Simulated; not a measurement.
# Where I sits on Au(110)

I atoms on one face of an Au(110) slab of five planes, one for every four atoms of the outermost plane. The atoms were relaxed with PBE. Deeper planes are drawn paler.

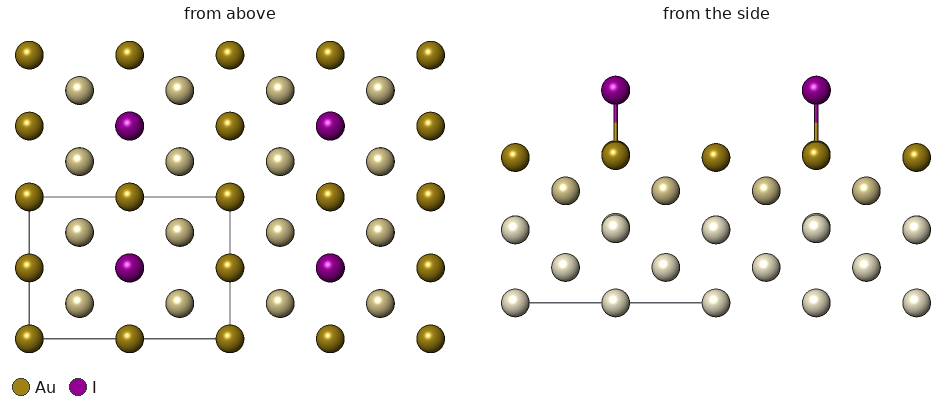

Each I sits on top of one atom, 2.69 Å above the outermost plane of Au, with I–Au distances of 2.61 Å. Whether another site would be lower in energy isn't told by this run.

Run time: 11 min on 4 threads of Arm Neoverse V1, shared host (relaxation of atoms and DOS, PBE, Au20I, 21 atoms, k-mesh 4×5×1, cutoff 420 eV).
